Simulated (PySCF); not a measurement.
# Run report: C3H7FSi2, spin–spin coupling calculation

System: C3H7FSi2, SMILES FC[SiH2]C#C[SiH3].
Method: PBE0/3-21G indirect spin-spin coupling, non-relativistic, IEF-PCM chloroform (PySCF 2.14.0).

The geometry comes from this level: GFN2-xTB. It belongs to a series of runs on one base structure; here: solvent chloroform; PBE0/3-21G; aux def2-qzvpp-jkfit. Figures and captions count atoms from 1; the log counts them from 0 in places.

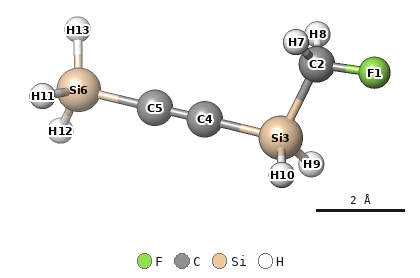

Figure 1. The input geometry (ball-and-stick view, seen at a tilt; atoms are numbered from 1 in the order of the input). Bond lengths as drawn: C–C 1.21 Å, C–F 1.38 Å, C–H 1.09 Å, C–Si 1.85 to 1.92 Å and H–Si 1.46 to 1.47 Å.

### Results in brief

| quantity | value |
| --- | --- |
| outcome | converged |
| total energy | −792.530582 hartree |
| HOMO | −7.81 eV |
| LUMO | −0.08 eV |
| dipole moment | 2.15 D |
| hardware | 1 CPU thread, shared host |
| wall time | 11 s |
| peak memory | 0.55 GiB |

Settings chosen away from the usual ones: solvent chloroform; PBE0/3-21G; aux def2-qzvpp-jkfit.

### Input
```
{"job": {"kind": "j", "xc": "PBE0", "basis": "3-21G", "solvent": "chloroform", "scf": {"aux": "def2-qzvpp-jkfit"}}, "charge": 0, "multiplicity": 1}
F     -3.806036    -0.342699     0.787299
C     -2.467772    -0.613861     0.570451
Si    -1.454086     1.018278     0.547704
C      0.293462     0.491238     0.252379
C      1.442706     0.160676     0.057832
Si     3.196316    -0.355915    -0.237472
H     -2.158866    -1.290261     1.371805
H     -2.413155    -1.157980    -0.376405
H     -1.930962     1.861167    -0.551768
H     -1.579116     1.676869     1.850556
H      3.854121    -0.483683     1.064892
H      3.839418     0.678254    -1.051132
H      3.179580    -1.641596    -0.939645
```

The first line tells a small driver script what to run in PySCF; the rest is the geometry in Å.

Command:
```bash
OMP_NUM_THREADS=1 python <driver script> task.json out
```

### Output
```
final grid: 106688 points
cycle   1  E = -792.4873230529  dE = -9.979e-02  |g| = 4.681e-01  |ddm| = 3.561e+00
cycle   2  E = -792.4781437083  dE =  9.179e-03  |g| = 5.597e-01  |ddm| = 9.525e-01
cycle   3  E = -792.5300764715  dE = -5.193e-02  |g| = 4.462e-02  |ddm| = 4.454e-01
cycle   4  E = -792.5303613047  dE = -2.848e-04  |g| = 2.908e-02  |ddm| = 6.469e-02
cycle   5  E = -792.5305303411  dE = -1.690e-04  |g| = 1.419e-02  |ddm| = 3.461e-02
cycle   6  E = -792.5305815319  dE = -5.119e-05  |g| = 7.673e-04  |ddm| = 1.291e-02
cycle   7  E = -792.5305817150  dE = -1.831e-07  |g| = 1.990e-04  |ddm| = 1.412e-03
cycle   8  E = -792.5305817290  dE = -1.401e-08  |g| = 2.166e-05  |ddm| = 2.997e-04
cycle   9  E = -792.5305817291  dE = -9.209e-11  |g| = 1.196e-05  |ddm| = 3.653e-05
converged SCF energy = -792.5305817291

Indirect spin-spin couplings (Hz)
  i      j    bonds     total        FC       PSO       DSO        SD
  0 F    1 C    1   -196.290  -247.239    33.466     0.928    16.555
  0 F    2 Si   2    -22.044   -26.543     6.192     0.023    -1.716
  0 F    3 C    3      8.008     8.210     0.066    -0.210    -0.059
  0 F    4 C    4      1.006     1.167     0.142    -0.194    -0.110
  0 F    6 H    2     47.486    37.474    13.566    -0.759    -2.795
  0 F    7 H    2     47.437    37.393    13.591    -0.765    -2.782
  0 F    8 H    3      0.285    -0.521     1.315    -0.185    -0.324
  0 F    9 H    3      0.282    -0.524     1.316    -0.186    -0.324
  0 F   12 H    6      0.409     0.313     0.409    -0.316     0.004
  1 C    2 Si   1    -45.018   -44.140     0.634    -0.104    -1.408
  1 C    3 C    2      2.914     2.852     0.022     0.039         -
  1 C    4 C    3      2.978     3.038    -0.044    -0.016         -
  1 C    5 Si   4      0.742     0.747    -0.011     0.009    -0.003
  1 C    6 H    1    105.932   104.641     0.218     1.073         -
  1 C    7 H    1    106.020   104.730     0.217     1.072         -
  1 C    8 H    2     -1.134    -1.015     0.010    -0.129         -
  1 C    9 H    2     -1.139    -1.019     0.010    -0.130         -
  1 C   11 H    5      0.724     0.795     0.028    -0.099         -
  1 C   12 H    5      1.206     1.190     0.009     0.008         -
  2 Si   3 C    1    -45.736   -46.468     1.368    -0.105    -0.531
  2 Si   4 C    2     -2.204    -1.798    -0.171     0.059    -0.294
  2 Si   5 Si   3      1.699     1.551     0.080    -0.020     0.088
  2 Si   6 H    2      2.520     2.476    -0.003     0.095    -0.048
  2 Si   7 H    2      2.480     2.436    -0.003     0.096    -0.048
  2 Si   8 H    1   -131.817  -132.466     1.170    -0.308    -0.212
  2 Si   9 H    1   -131.794  -132.443     1.169    -0.308    -0.212
  2 Si  10 H    4      1.147     1.100    -0.029     0.090    -0.014
  2 Si  11 H    4      1.095     1.047    -0.026     0.089    -0.015
  2 Si  12 H    4      1.160     1.112    -0.032     0.094    -0.014
  3 C    4 C    1     92.290    89.228     2.923     0.140         -
  3 C    5 Si   2     -2.417    -2.110    -0.101     0.066    -0.272
  3 C    6 H    3     -0.136    -0.272     0.026     0.110         -
  3 C    7 H    3     -0.136    -0.272     0.026     0.110         -
  3 C    8 H    2     -0.985    -0.837    -0.013    -0.135         -
  3 C    9 H    2     -0.970    -0.823    -0.013    -0.134         -
  3 C   10 H    3      4.067     4.180     0.140    -0.252         -
  3 C   11 H    3      4.216     4.331     0.139    -0.255         -
  3 C   12 H    3      3.916     4.027     0.141    -0.251         -
  4 C    5 Si   1    -46.710   -47.316     1.253    -0.085    -0.562
  4 C    6 H    4     -0.263    -0.222    -0.005    -0.035         -
  4 C    7 H    4     -0.262    -0.221    -0.006    -0.035         -
  4 C    8 H    3      3.870     3.969     0.153    -0.253         -
  4 C    9 H    3      3.878     3.977     0.154    -0.253         -
  4 C   10 H    2     -2.546    -2.416     0.004    -0.135         -
  4 C   11 H    2     -2.406    -2.276     0.005    -0.135         -
  4 C   12 H    2     -2.642    -2.511     0.006    -0.137         -
  5 Si   8 H    4      1.074     1.029    -0.043     0.102    -0.014
  5 Si   9 H    4      1.071     1.026    -0.043     0.102    -0.014
  5 Si  10 H    1   -126.858  -127.353     0.882    -0.190    -0.197
  5 Si  11 H    1   -127.299  -127.794     0.882    -0.189    -0.197
  5 Si  12 H    1   -126.746  -127.242     0.882    -0.190    -0.196
  6 H    7 H    2    -13.040   -12.120     0.860    -1.780         -
  6 H    8 H    3      4.816     6.566     0.509    -2.260         -
  6 H    9 H    3      1.006     1.184     0.084    -0.263         -
  6 H   11 H    6     -0.443    -0.063     0.106    -0.487         -
  7 H    8 H    3      0.991     1.172     0.085    -0.266         -
  7 H    9 H    3      4.811     6.561     0.509    -2.259         -
  7 H   10 H    6     -0.278    -0.012     0.077    -0.343         -
  7 H   11 H    6     -0.289    -0.027     0.065    -0.327         -
  8 H    9 H    2      1.237     3.087     0.183    -2.034         -
  8 H   10 H    5      0.515     1.058     0.126    -0.669         -
  8 H   11 H    5      1.325     1.526     0.039    -0.240         -
  8 H   12 H    5     -0.213     0.178     0.090    -0.482         -
  9 H   10 H    5      1.316     1.512     0.038    -0.234         -
  9 H   11 H    5     -0.233     0.167     0.090    -0.489         -
  9 H   12 H    5      0.542     1.081     0.127    -0.666         -
 10 H   11 H    2     -3.591    -1.634     0.229    -2.186         -
 10 H   12 H    2     -3.637    -1.700     0.226    -2.164         -
 11 H   12 H    2     -3.581    -1.627     0.229    -2.184         -
```

Hardware used: one thread of Arm Neoverse V1. The machine was shared with other jobs.
